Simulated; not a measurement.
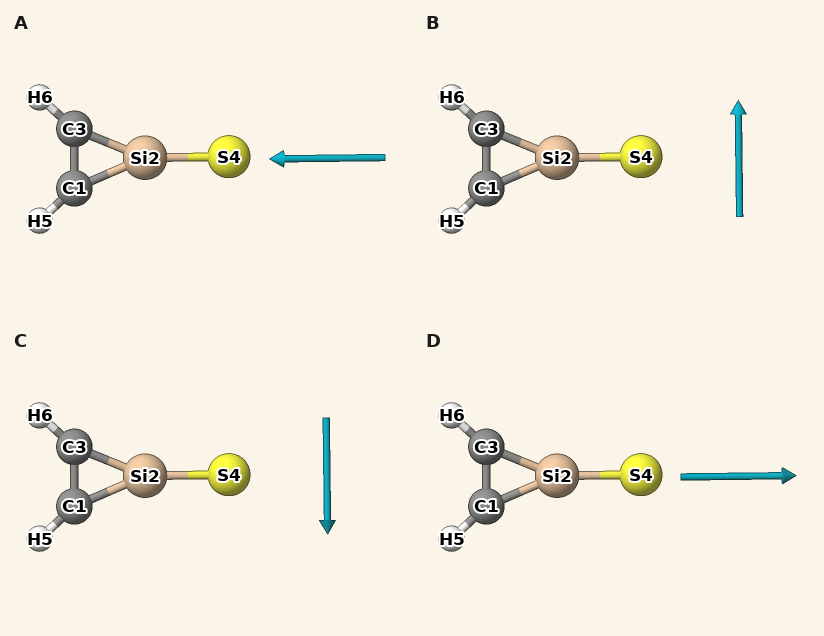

The same molecule four times, each with an arrow. Computed geometry: PBE0-D4/def2-TZVP optimisation. No frequency run is at hand to confirm it as a minimum. Properties computed with RKS PBE0-D4/def2-TZVP.

**Which arrow points along the dipole moment, from the negative to the positive end?**

A. The dipole moment is 3.89 D; it points from the side of S4 to the side of H5, H6 (the outermost atoms at the two ends).

Timing: the PBE0-D4/def2-TZVP run behind this (6 atoms in its input) took 18 s on 2 threads of Arm Neoverse V2. The host was shared, so the time is rough. The program was a development build.
